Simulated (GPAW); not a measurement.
# A GW chain in GPAW: HfS2 (2H monolayer), part 2 of 2

Aim: the G0W0 gap of HfS2 (2H monolayer) on PBE, step by step.

GPAW 26.7.0; PBE and many-body steps on it, plane waves. Known limits of the many-body steps: not at the basis limit; no spin-orbit coupling.

So far. Step 3 (Ground state): The gap is indirect, with the least direct gap 0.26 eV higher. Step 4 (Empty states on the mesh, 12×12×1 mesh, 267 bands): On this mesh the gap is 1.102 eV.

## (5) Screening and self-energy, 12×12×1 mesh, 119 bands, screening to 48 eV

G0W0 replaces the xc potential by the self-energy, built once from these orbitals. Only a window of levels is corrected, while the sums run over the empty bands that the input names.

This step: G0W0 on PBE, plane waves, PAW.

The input, run.py:

```python
import json
import numpy as np
from gpaw.mpi import world
from gpaw.response.g0w0 import G0W0

gw = G0W0('full.gpw',
    filename='gw',
    kpts=[0, 2, 12],
    bands=(10, 14),
    ecut=48,
    nbands=119,
    truncation='2D',
    integrate_gamma='sphere',
    q0_correction=True,
    frequencies={'type': 'nonlinear', 'domega0': 0.15, 'omega2': 15.0},
    eta=0.1,
    nblocksmax=True)
gw.calculate()
res = {mode: {k: v for k, v in r.items() if k != 'sigma_eskwn'}
       for mode, r in gw.all_results.items()}

if world.rank == 0:
    with open('result.json', 'w') as f:
        json.dump(res, f, default=lambda x: x.tolist())
```

The run is started by

```
mpirun -n 8 gpaw python run.py
```

Numbers of over 12 decimals in the logs are rounded to 6 here.

The program printed:

```text
Using integrator: PointIntegrator
NonLinearFrequencyDescriptor(from 0.000 to 108.481 eV, 182 points)
Nonperiodic BCs:  [False False  True]
Using integrator: PointIntegrator
NonLinearFrequencyDescriptor(from 0.000 to 108.481 eV, 182 points)
Nonperiodic BCs:  [False False  True]
Applying analytical 2D correction to W:
    Evaluating Gamma point contribution to W on a 13x13x1 grid
  ___  _ _ _
 |   || | | |
 | | || | | |
 |__ ||_____|
 |___|

BZ k-points: Symmetries present (total): 12

  [... matrices ...]
144 k-points: 12 x 12 x 1 Monkhorst-Pack grid + [1/24,1/24,0.000000]
19 k-points in the irreducible part of the Brillouin zone
       k-points in crystal coordinates                weights
   0:    -0.00000000   -0.00000000    0.00000000          1/144
   1:     0.08333333   -0.00000000    0.00000000          6/144
   2:     0.16666667   -0.08333333    0.00000000          6/144
   3:     0.16666667   -0.00000000    0.00000000          6/144
   4:     0.25000000   -0.08333333    0.00000000         12/144
   5:     0.25000000   -0.00000000    0.00000000          6/144
   6:     0.33333333   -0.16666667    0.00000000          6/144
   7:     0.33333333   -0.08333333    0.00000000         12/144
   8:     0.33333333   -0.00000000    0.00000000          6/144
   9:     0.33333333    0.33333333    0.00000000          2/144
          ...
  18:     0.50000000    0.50000000    0.00000000          3/144

Distributing spins, k-points and bands (1 x 3 x 4) over 1 process
Number of blocks: 8

Quasi particle states:
k-points (IBZ indices): [0, 2, 12]
Band range: (10, 14)
  [... matrices ...]
Computational parameters:
Plane wave cut-off: 48 eV
Number of bands: 119
Coulomb cutoff: 2D
Broadening: 0.1 eV

fxc modes: GW
Kernel: RPA
Using full-frequency real axis integration
Summing all q:

Calculating screened Coulomb potential
2D Coulomb truncation
NonLinearFrequencyDescriptor(from 0.000 to 108.481 eV, 182 points)
Removing empty qpoint cache files...

Calculating chi0 body with:
    Ground state adapter containing:
    Number of spins: 1
    Number of kpoints: 144
    Number of irreducible kpoints: 19
    Number of completely occupied states: 12
    Number of partially occupied states: 12
    Occupied states memory: 4.271484375 M / cpu

    Linear response parametrization:
    q_c: [-2.0816681711721685e-17, -2.0816681711721685e-17, 0.0]
    Number of frequency points: 182
    Planewave cutoff: 48.0
    Number of bands: 119
    Number of planewaves: 101
    Broadening (eta): 0.1
    comm.size: 8
    kncomm.size: 1
    blockcomm.size: 8

    Memory estimate of potentially large arrays:
        chi0_wGG: 3.541149 M / cpu
Integrating chi0 body.

Symmetries of q_c:
    Direct symmetries (Uq -> q): 12
    Indirect symmetries (TUq -> q): 12
In total 24 allowed symmetries.

  [... matrices ...]
19 groups of equivalent kpoints. 86.805556% reduction.

Integral kind: spectral function
Integrating chi0 head and wings.

Symmetries of q_c:
    Direct symmetries (Uq -> q): 12
    Indirect symmetries (TUq -> q): 12
In total 24 allowed symmetries.

  [... matrices ...]
19 groups of equivalent kpoints. 86.805556% reduction.

Integral kind: spectral function wings

Calculating chi0 body with:
    Ground state adapter containing:
    Number of spins: 1
    Number of kpoints: 144
    Number of irreducible kpoints: 19
    Number of completely occupied states: 12
    Number of partially occupied states: 12
[... the further q-points ...]

Results:
f:      Occupation numbers
eps:     KS-eigenvalues [eV]
vxc:     KS vxc [eV]
exx:     Exact exchange [eV]
sigma:   Self-energies [eV]
dsigma:  Self-energy derivatives
Z:       Renormalization factors
qp:      QP-energies [eV]

k-point 0 (0): (-0.000, -0.000, 0.000)                GW
band       f     eps     vxc     exx   sigma  dsigma       Z      qp
                                                                   GW
  10   1.000  -2.348 -16.083 -18.403   1.890  -0.358   0.736  -2.664
  11   1.000  -2.216 -14.121 -17.088   2.163  -0.378   0.726  -2.800
  12   0.000   0.850 -15.051  -9.907  -3.683  -0.379   0.725   1.910
  13   0.000   2.358 -16.548 -11.702  -3.140  -0.320   0.758   3.651

k-point 1 (2): (0.167, -0.083, 0.000)                GW
band       f     eps     vxc     exx   sigma  dsigma       Z      qp
                                                                   GW
  10   1.000  -2.745 -15.727 -18.263   2.037  -0.371   0.729  -3.109
  11   1.000  -1.943 -14.932 -17.690   2.075  -0.356   0.738  -2.446
  12   0.000   0.369 -15.187 -10.178  -3.559  -0.358   0.737   1.438
  13   0.000   2.241 -15.927 -10.712  -3.573  -0.284   0.779   3.520

k-point 2 (12): (0.417, -0.000, 0.000)                GW
band       f     eps     vxc     exx   sigma  dsigma       Z      qp
                                                                   GW
  10   1.000  -2.592 -15.590 -18.217   2.061  -0.363   0.734  -3.007
  11   1.000  -2.202 -15.129 -18.042   2.235  -0.382   0.723  -2.693
  12   0.000  -0.841 -13.573  -9.384  -3.022  -0.313   0.761   0.048
  13   0.000   2.777 -18.032 -11.904  -4.286  -0.407   0.711   4.087
```

The job ended after 4.8 min (8 MPI ranks of Arm Neoverse V1, shared host; peak memory 3.9 GiB).

Numbers from this step:

```yaml
g0w0_gap_on_the_points_computed: 2.495 eV
least_direct_g0w0_gap_on_the_computed_points: 2.741 eV
z_at_the_valence_top: 0.7377
z_at_the_conduction_bottom: 0.7613
starting_gap_on_the_mesh: 1.102 eV
k_of_the_valence_top: 0.1667, -0.0833, 0
k_of_the_conduction_bottom: 0.4167, 0, 0
```

The gap on the mesh goes from 1.10 eV to 2.49 eV, a correction of +1.39 eV.

Limits: finite bands, cutoff and mesh; no spin-orbit coupling. v1 is the top filled band, c1 the lowest empty one. Levels before and after the correction, in eV, zero at the valence-band top of each column:

|  | conduction bottom | valence top |
| --- | --- | --- |
| Kohn-Sham | 1.10 | 0.00 |
| G0W0 | 2.49 | 0.00 |

|  | level | energy (eV) |
| --- | --- | --- |
| Kohn-Sham | (0.167 -0.083 0) v2 | -0.803 |
| Kohn-Sham | (0.167 -0.083 0) v1 | 0.000 |
| Kohn-Sham | (0.167 -0.083 0) c1 | 2.312 |
| Kohn-Sham | (0.167 -0.083 0) c2 | 4.184 |
| Kohn-Sham | (0.417 0 0) v2 | -0.649 |
| Kohn-Sham | (0.417 0 0) v1 | -0.259 |
| Kohn-Sham | (0.417 0 0) c1 | 1.102 |
| Kohn-Sham | (0.417 0 0) c2 | 4.720 |
| G0W0 | (0.167 -0.083 0) v2 | -0.663 |
| G0W0 | (0.167 -0.083 0) v1 | 0.000 |
| G0W0 | (0.167 -0.083 0) c1 | 3.885 |
| G0W0 | (0.167 -0.083 0) c2 | 5.966 |
| G0W0 | (0.417 0 0) v2 | -0.561 |
| G0W0 | (0.417 0 0) v1 | -0.246 |
| G0W0 | (0.417 0 0) c1 | 2.495 |
| G0W0 | (0.417 0 0) c2 | 6.533 |

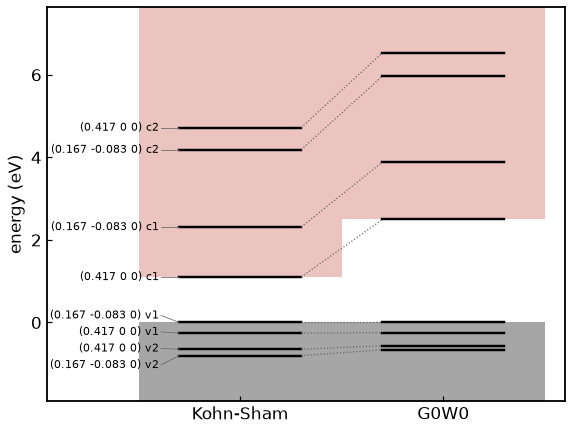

Levels before and after the correction. Shaded: valence and conduction bands.

## (6) Where the time went

Times are wall times on 8 MPI ranks of Arm Neoverse V1, shared host, good to a factor of about two.

| step | time | share | memory (GiB) |
| --- | --- | --- | --- |
| relaxation | 37 s | 7 % | 1.6 |
| ground state | 9.9 s | 2 % | 1.3 |
| empty states on the mesh | 3.1 min | 35 % | 8.9 |
| screening and self-energy | 4.8 min | 55 % | 3.9 |

## (7) Summary of results

```json
{
 "PBE gap": "1.10 eV, indirect",
 "G0W0 gap on the mesh": "2.49 eV",
 "GW settings": "12×12×1 mesh, 119 bands, screening to 48 eV, full frequency, Hilbert transform",
 "known limits": "not at the basis limit; no spin-orbit coupling"
}
```

What this shows: G0W0 moves the gap on the mesh from 1.10 eV to 2.49 eV (+1.39 eV), with Z of 0.74 and 0.76 at the edges. Only 3 of the mesh's irreducible points were corrected, so a valley elsewhere could overtake. The dearest step here is «screening and self-energy». Bands and cutoff are finite, so the gap is not at the basis limit. The miss can reach some tenths of an eV and take either sign; the mesh is an error of its own. These stock PAW sets were not made for GW; the filled d or f shell of Hf lies in the frozen core, which bears on start and correction. In the G0W0 run levels were corrected at 3 k points alone, so a gap called «on the mesh» is the least over those, and an edge elsewhere would be missed. The many-body steps are scalar-relativistic: spin-orbit coupling is not in them.

[Paths, hosts, dates, memory and timing lines, banners, echoed tables and standing remarks are left out of the program output.]

[Logs are printed without paths, hosts, clocks, repeated set-up lines and the standing remarks that a program may print on its own settings, such as how far it seeks lower states.]

[Runs of the session that timed out or met a known fault of the program may be left out.]

[Hosts, paths, dates, database ids (printed as entryN), source tags and the programs' standing remarks are cut or masked in the printed files.]
